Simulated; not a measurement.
## Al3Ga2P5: geometry relaxation (part 1 of 2)

- system: Al3Ga2P5 (I-4m2, 10 atoms in the cell)
- method: DFT PBE, scalar-relativistic, plane waves, PAW, no spin polarisation

The structure was made by a generator, so it may or may not be a known phase.

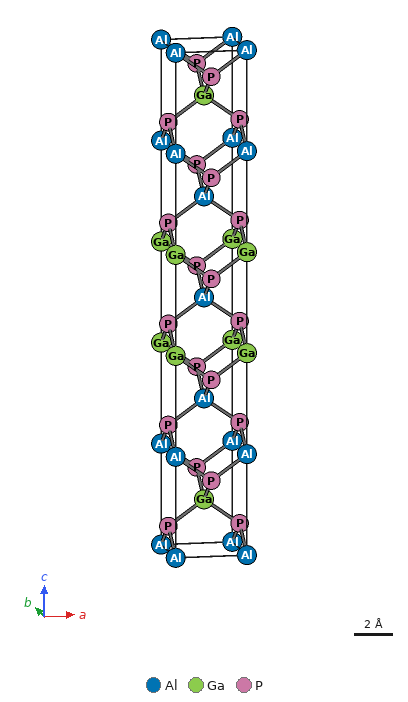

Figure 1. The input geometry (ball-and-stick view of the cell 2 times as large as that of the calculation, set on its symmetry axes, seen slightly off an axis). An atom can appear more than once, as a periodic image.

### Input
```yaml
crystal:
  lattice:
    - [-1.9474742958, 1.9474742958, 13.7636191774]
    - [1.9474742958, -1.9474742958, 13.7636191774]
    - [1.9474742958, 1.9474742958, -13.7636191774]
  atoms:
    - { symbol: Al, position: [0.2000072244, 0.2000072244, 0.0] }
    - { symbol: Al, position: [0.7999927756, 0.7999927756, 0.0] }
    - { symbol: Al, position: [0.0, 0.0, 0.0] }
    - { symbol: Ga, position: [0.5999956589, 0.5999956589, 0.0] }
    - { symbol: Ga, position: [0.4000043411, 0.4000043411, 0.0] }
    - { symbol: P, position: [0.1502236803, 0.6502236803, 0.5] }
    - { symbol: P, position: [0.75, 0.25, 0.5] }
    - { symbol: P, position: [0.3497763197, 0.8497763197, 0.5] }
    - { symbol: P, position: [0.950237689, 0.450237689, 0.5] }
    - { symbol: P, position: [0.549762311, 0.049762311, 0.5] }
basis:
  ecutwfc: 420
kpoints:
  mp_grid: { grid: [10, 10, 10] }
hamiltonian:
  xc: pbe
scf:
  occupations: { method: fixed }
output:
  forces: true
  stress: true
  eigenvalues: true
relax:
  adjacent_minimum: "off"
  f_tol: 0.001
  max_steps: 60
  cell: { stress_tol: 0.01 }
```

Command:
```bash
dft run input.yaml --threads 4 --pin off --max-ram 8192MiB --backend cpu --events-out ev --progress --plain --runs-dir out
```

### Output
```
basis.fft_grid_basis auto: the FFT boxes are laid along the combinations [[1, 0, 1], [0, 1, 1], [0, 0, 1]] of the cell's own vectors, 3.895, 3.895 and 14.036 Å long. The dense box has 27×27×96 points. Along the cell's own vectors, as sized, it would have 96×96×96, 12.64 times as many. Of the 8 symmetry operations that the crystal satisfies within crystal.symmetry.tolerance (time reversal apart; of a slab, those that keep its plane) the dense box along the cell's own vectors carries 8, and the one as laid loses 6 of those. basis.fft_grid_basis: typed keeps the cell's own vectors: state it where this run's energies or levels are differenced outside the engine with another run's, or held beside a run that keeps those vectors.
Engine: dft, x86_64-unknown-linux-gnu
Pseudopotentials: kind: paw
Pseudopotential: Al, paw, valence charge 3, recommended cutoff 420 eV (normal), Al.paw
Pseudopotential: Ga, paw, valence charge 13, recommended cutoff 420 eV (normal), Ga.paw
Pseudopotential: P, paw, valence charge 5, recommended cutoff 420 eV (normal), P.paw
Functional definition: PBE
  parameter kappa = 0.804
  parameter beta = 0.06672455060314922
  exchange = pbe_x(kappa = kappa, mu = beta*pi^2/3)
  correlation = pbe_c(beta = beta)
Crystal: 10 atoms, lattice volume = 208.803 Å³
Basis set: ecut = 420 eV, 4137 PW (Γ), FFT grids on a1+a3, a2+a3, a3, exchange–correlation on 54×54×192 points (8 copies of the dense FFT grid, shifted against one another)
Bands: 40, of which v1, the nominal top of the filled ones, is band 30 counted from 1 (29 counted from 0)
Symmetry: 8 space group operations
Space group: I-4m2 (ITA 119), of the structure as read, at distance tolerance 5.9e-5 Å
k-points: 102 of 1000 (time reversal used)
Non-local potential: Al, projectors of the file, l = 0: 2, l = 1: 2, l = 2: 1
Non-local potential: Ga, projectors of the file, l = 0: 2, l = 1: 2, l = 2: 3, l = 3: 1
Non-local potential: P, projectors of the file, l = 0: 2, l = 1: 2, l = 2: 2
PAW form: soft (Blöchl's): semilocal exchange-correlation on the pseudo side does not see the compensation charge
PAW one-centre angular grid: Al, 110 points (default); XC on 64 Gauss nodes
PAW one-centre angular grid: Ga, 590 points (default); XC on 64 Gauss nodes
PAW one-centre angular grid: P, 110 points (default); XC on 64 Gauss nodes
Initial density: superposition of atomic densities (neutral atoms: chi_scale 0, normalization atom), corrected by the library's trained network
Initial wavefunctions: pseudopotential atomic-orbital guess
Functional: x = pbe(κ = 0.804, μ = 0.2195149727645171), c = pbe(β = 0.06672455060314922)
SCF iter   1: F=—  HF=-12962.429234 eV  |F-HF|=—  |Δ(HF+E_count)|=         —  Δρ=1.45e-3  dr2=7.53e-3  ethr=1.77e-3  ⟨swp⟩=6.2  Hψ=16787  notcnv=0  defer=792
preconditioner: auto → Resta (q_TF=auto, 2.216 Å⁻¹)  ε∞=3.9  [insulator: Δε(μ)=1.631 eV  Ē_g=11.694 eV  n_scr=32 (ndim 8)  ℏωp=19.9 eV  f_vac=0.000  ε∞_Penn≈3.9]
SCF iter   2: F=—  HF=-12962.427371 eV  |F-HF|=—  |Δ(HF+E_count)|=   1.86e-3  Δρ=6.82e-4  dr2=1.52e-3  ethr=1.25e-5  ⟨swp⟩=3.3  Hψ=8037  notcnv=0  defer=816
SCF iter   3: F=—  HF=-12962.427520 eV  |F-HF|=—  |Δ(HF+E_count)|=   1.49e-4  Δρ=2.18e-4  dr2=1.34e-4  ethr=2.53e-6  ⟨swp⟩=2.9  Hψ=6791  notcnv=0  defer=816
SCF iter   4: F=—  HF=-12962.427560 eV  |F-HF|=—  |Δ(HF+E_count)|=   3.95e-5  Δρ=1.03e-4  dr2=3.11e-5  ethr=2.23e-7  ⟨swp⟩=2.0  Hψ=6725  notcnv=0  defer=816
SCF iter   5: F=—  HF=-12962.427629 eV  |F-HF|=—  |Δ(HF+E_count)|=   6.91e-5  Δρ=3.19e-5  dr2=1.55e-6  ethr=5.19e-8  ⟨swp⟩=2.0  Hψ=6762  notcnv=0  defer=816
SCF iter   6: F=—  HF=-12962.427631 eV  |F-HF|=—  |Δ(HF+E_count)|=   2.48e-6  Δρ=9.26e-6  dr2=1.97e-7  ethr=2.59e-9  ⟨swp⟩=2.1  Hψ=6597  notcnv=0  defer=816
SCF iter   7: F=-12962.427631 eV  HF=-12962.427631 eV  |F-HF|=1.81e-8  |Δ(HF+E_count)|=   3.58e-7  Δρ=1.81e-6  dr2=3.22e-8  ethr=1.67e-10  ⟨swp⟩=16.3  Hψ=25827  notcnv=0
SCF 1 converged in 7 iterations: F = -12962.427631 eV  dr2 = 3.22e-8
  greatest PAW one-centre occupation: 0.994 electrons in one spin orbital (limit 2), on the Ga atom at site 3 (counted from 0), in its partial waves of l = 2
relax step   1: F+E_penalty+E_count = -12962.42763144 eV  Δ(F+E_penalty+E_count) = +0.000e0 eV  max|allowed force component| = 1.548e-3 eV/Å  Δτ_max = 0.0000 Å  P = +0.020 GPa  Ω = 208.803 Å³  (7 SCF iters, dr2 threshold 1.00e-7 eV, accepted)
Crystal: 10 atoms, lattice volume = 208.844 Å³
Initial density: handed on by an earlier stage of this run
Initial wavefunctions: those handed on with the density
iter 1 solved again at ethr=2.79e-9 eV; its pass at ethr=3.10e-3 eV (dr2=1.68e-6 eV) is discarded
SCF iter   1: F=—  HF=-12962.427665 eV  |F-HF|=—  |Δ(HF+E_count)|=         —  Δρ=2.95e-5  dr2=1.93e-6  ethr=2.79e-9  ⟨swp⟩=3.1  Hψ=16404  notcnv=0  defer=401
preconditioner: auto → Resta (q_TF=auto, 2.216 Å⁻¹)  ε∞=3.9  [insulator: Δε(μ)=1.647 eV  Ē_g=11.655 eV  n_scr=32 (ndim 8)  ℏωp=19.9 eV  f_vac=0.000  ε∞_Penn≈3.9]
SCF iter   2: F=—  HF=-12962.427632 eV  |F-HF|=—  |Δ(HF+E_count)|=   3.29e-5  Δρ=1.73e-5  dr2=6.41e-7  ethr=2.79e-9  ⟨swp⟩=2.2  Hψ=5136  notcnv=0  defer=401
SCF iter   3: F=—  HF=-12962.427632 eV  |F-HF|=—  |Δ(HF+E_count)|=   7.75e-8  Δρ=3.75e-6  dr2=1.07e-7  ethr=1.07e-9  ⟨swp⟩=2.7  Hψ=5651  notcnv=0  defer=401
SCF iter   4: F=—  HF=-12962.427632 eV  |F-HF|=—  |Δ(HF+E_count)|=   6.12e-9  Δρ=1.23e-6  dr2=3.25e-9  ethr=1.78e-10  ⟨swp⟩=2.1  Hψ=6551  notcnv=0  defer=401
SCF iter   5: F=-12962.427632 eV  HF=-12962.427632 eV  |F-HF|=9.46e-11  |Δ(HF+E_count)|=   2.55e-9  Δρ=4.97e-7  dr2=4.19e-10  ethr=3.98e-12  ⟨swp⟩=11.9  Hψ=25190  notcnv=0
SCF 2 converged in 5 iterations: F = -12962.427632 eV  dr2 = 4.19e-10
  greatest PAW one-centre occupation: 0.994 electrons in one spin orbital (limit 2), on the Ga atom at site 4 (counted from 0), in its partial waves of l = 2
relax step   2: F+E_penalty+E_count = -12962.42763208 eV  Δ(F+E_penalty+E_count) = -6.392e-7 eV  max|allowed force component| = 3.973e-4 eV/Å  Δτ_max = 0.0002 Å  P = +0.004 GPa  Ω = 208.844 Å³  energy of the carried Pulay correction = -8.523e-6 eV  (5 SCF iters, dr2 threshold 2.39e-9 eV, accepted)
Crystal: 10 atoms, lattice volume = 208.853 Å³
iter 1 solved again at ethr=1.36e-10 eV; its pass at ethr=3.10e-3 eV (dr2=8.16e-8 eV) is discarded
SCF iter   1: F=—  HF=-12962.427664 eV  |F-HF|=—  |Δ(HF+E_count)|=         —  Δρ=6.65e-6  dr2=8.77e-8  ethr=1.36e-10  ⟨swp⟩=3.1  Hψ=16424  notcnv=0
SCF iter   2: F=—  HF=-12962.427631 eV  |F-HF|=—  |Δ(HF+E_count)|=   3.29e-5  Δρ=3.90e-6  dr2=3.14e-8  ethr=1.36e-10  ⟨swp⟩=2.0  Hψ=5704  notcnv=0
SCF iter   3: F=—  HF=-12962.427631 eV  |F-HF|=—  |Δ(HF+E_count)|=   4.41e-9  Δρ=1.26e-6  dr2=7.81e-9  ethr=5.23e-11  ⟨swp⟩=2.0  Hψ=6245  notcnv=0
SCF iter   4: F=—  HF=-12962.427631 eV  |F-HF|=—  |Δ(HF+E_count)|=   1.38e-9  Δρ=4.88e-7  dr2=5.61e-10  ethr=1.30e-11  ⟨swp⟩=2.0  Hψ=6696  notcnv=0
SCF iter   5: F=-12962.427631 eV  HF=-12962.427631 eV  |F-HF|=7.28e-12  |Δ(HF+E_count)|=  4.91e-11  Δρ=2.36e-7  dr2=1.27e-10  ethr=1.00e-12  ⟨swp⟩=9.5  Hψ=21646  notcnv=0
SCF 3 converged in 5 iterations: F = -12962.427631 eV  dr2 = 1.27e-10
relax step   3: F+E_penalty+E_count = -12962.42763090 eV  Δ(F+E_penalty+E_count) = +1.181e-6 eV  max|allowed force component| = 2.922e-5 eV/Å  Δτ_max = 0.0001 Å  P = +0.001 GPa  Ω = 208.853 Å³  energy of the carried Pulay correction = -1.039e-5 eV  (5 SCF iters, dr2 threshold 2.61e-10 eV, accepted)
Initial wavefunctions: pseudopotential atomic-orbital guess (no wavefunctions were taken with the density)
iter 1 solved again at ethr=1.73e-7 eV; its pass at ethr=3.10e-3 eV (dr2=1.04e-4 eV) is discarded
SCF iter   1: F=—  HF=-12962.427377 eV  |F-HF|=—  |Δ(HF+E_count)|=         —  Δρ=6.98e-5  dr2=2.15e-7  ethr=1.73e-7  ⟨swp⟩=4.9  Hψ=29479  notcnv=0  defer=816
preconditioner: auto → Resta (q_TF=auto, 2.216 Å⁻¹)  ε∞=3.9  [insulator: Δε(μ)=1.647 eV  Ē_g=11.696 eV  n_scr=32 (ndim 8)  ℏωp=19.9 eV  f_vac=0.000  ε∞_Penn≈3.9]
SCF iter   2: F=—  HF=-12962.427588 eV  |F-HF|=—  |Δ(HF+E_count)|=   2.10e-4  Δρ=3.52e-5  dr2=5.55e-8  ethr=3.58e-10  ⟨swp⟩=2.9  Hψ=6829  notcnv=0  defer=816
SCF iter   3: F=—  HF=-12962.427641 eV  |F-HF|=—  |Δ(HF+E_count)|=   5.29e-5  Δρ=2.07e-6  dr2=8.10e-9  ethr=9.24e-11  ⟨swp⟩=2.1  Hψ=5027  notcnv=0  defer=816
SCF iter   4: F=—  HF=-12962.427641 eV  |F-HF|=—  |Δ(HF+E_count)|=   1.52e-7  Δρ=3.45e-7  dr2=3.36e-10  ethr=1.35e-11  ⟨swp⟩=1.9  Hψ=4337  notcnv=0  defer=816
SCF iter   5: F=—  HF=-12962.427641 eV  |F-HF|=—  |Δ(HF+E_count)|=  4.04e-10  Δρ=1.61e-7  dr2=9.70e-11  ethr=1.00e-12  ⟨swp⟩=2.1  Hψ=4857  notcnv=0  defer=816
SCF iter   6: F=-12962.427641 eV  HF=-12962.427641 eV  |F-HF|=3.64e-12  |Δ(HF+E_count)|=  7.28e-12  Δρ=2.58e-8  dr2=2.96e-12  ethr=1.00e-12  ⟨swp⟩=17.9  Hψ=32886  notcnv=0
SCF 4 converged in 6 iterations: F = -12962.427641 eV  dr2 = 2.96e-12
relax step   4: F+E_penalty+E_count = -12962.42764089 eV  Δ(F+E_penalty+E_count) = -9.991e-6 eV  max|allowed force component| = 3.061e-5 eV/Å  Δτ_max = 0.0000 Å  P = +0.001 GPa  Ω = 208.853 Å³  stress off target by 9.27e-4 GPa  SCF on the basis re-selected at this cell (its energy is not comparable with the rows above)  (6 SCF iters)
```

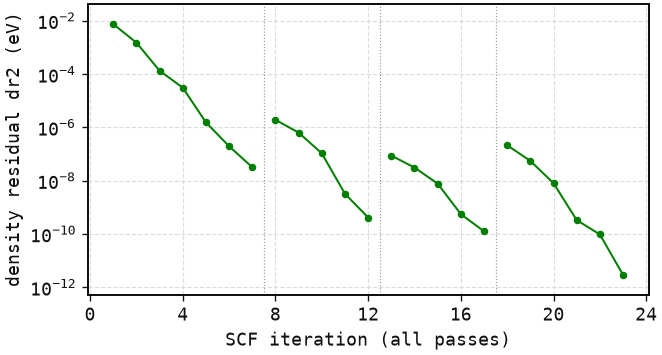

Figure 2. Convergence of the self-consistent field: density residual dr2 against the SCF iteration. The dotted lines part the SCF passes of the relaxation: geometry steps, rejected trials and re-solves on a re-selected basis. The passes take 7, 5, 5 and 6 iterations.

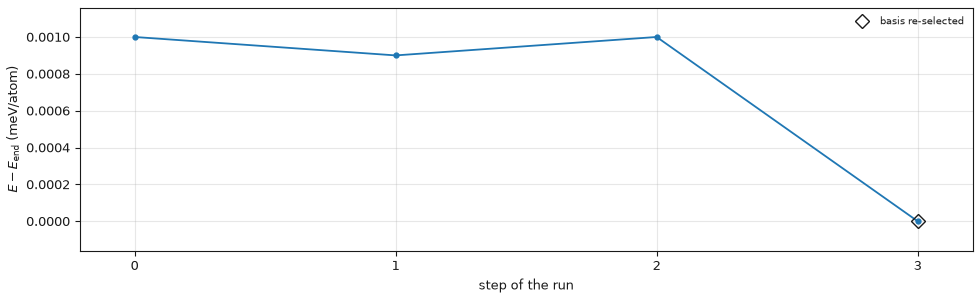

Figure 3. Progress of the relaxation, step by step (the first geometry is step 0 here and step 1 in the log). No atom moves by more than 0.005 Å relative to the cell. The space group stays I-4m2 (No. 119). The energy rises by next to nothing (0.0 meV per atom) in 2 geometry steps. The largest force component goes from 0.0015 to under 0.0001 eV/Å. The pressure goes from 0.02 to 0.00 GPa. A last SCF at the same geometry on a re-selected plane-wave basis shifts the energy by next to nothing (0.0 meV per atom).

Time and hardware: the PBE cell relaxation behind this (10 atoms in its input) took 2.5 min on 4 threads of Intel Xeon at 2.5 GHz (Skylake/Cascade Lake), with a peak memory of 0.99 GiB. The host was shared with other jobs. The program was a development build.
